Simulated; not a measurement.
BH2SCl (SMILES SBCl): methods side by side

BH2SCl has 5 atoms, charge 0, and is taken as a singlet. SMILES: `SBCl`. The coordinates come from a PBE0-D4/def2-TZVP relaxation. This is one conformer, not always the lowest.

```xyz
5

S    -1.2945   -0.0088   -0.3235
B     0.4029   -0.2178    0.1647
Cl    0.8887   -1.7389    0.8689
H    -1.1576    1.2482   -0.7771
H     1.2104    0.6434    0.0257
```

Quantity: the energy change with the S1–H4 bond stretched from 1.343 to 1.679 Å, in eV. The values are calculated.

```csv
level,kind,program,value (eV),CPU time (all runs)
HF/STO-3G (restricted),Hartree–Fock,unnamed code,1.47,0.33 s
SVWN5/STO-3G (restricted),LDA,unnamed code,0.93,1.9 s
revPBE/STO-3G (restricted),GGA,unnamed code,0.85,2.7 s
r2SCAN/STO-3G (restricted),meta-GGA,unnamed code,0.99,6.6 s
r2SCAN0/STO-3G (restricted),hybrid meta-GGA,unnamed code,1.13,6.8 s
wB97X/STO-3G (restricted),range-separated hybrid,unnamed code,1.15,13 s
B2PLYP/STO-3G (restricted),double hybrid,unnamed code,1.07,4 s
MP2/STO-3G (restricted),perturbation theory,unnamed code,1.15,0.37 s
CCSD/STO-3G (restricted),coupled cluster or CI,unnamed code,0.92,0.47 s
CCSDTQ/STO-3G (restricted),coupled cluster or CI,unnamed code,0.91,18 s
```

The first shape isn't each level's own minimum. The values span 0.85 to 1.47 eV. All rows use very small basis sets, so even the best lies far from the true value. Times are those of the runs behind each value, whatever else they computed, on shared processors: orders of magnitude only.

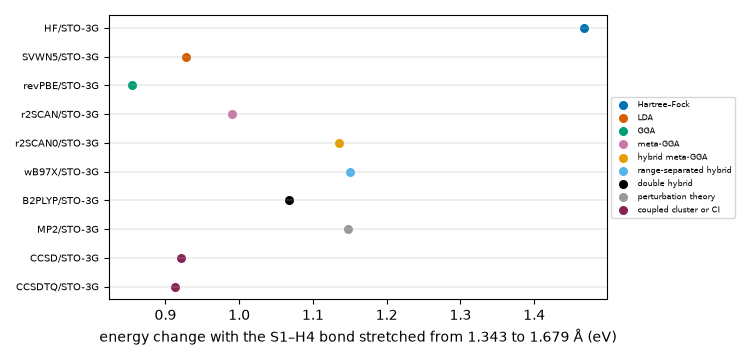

The values of the table, level by level.

Hardware used for the timed runs behind this: one thread of Arm Neoverse V1. The hosts were shared, and the program was a development build.
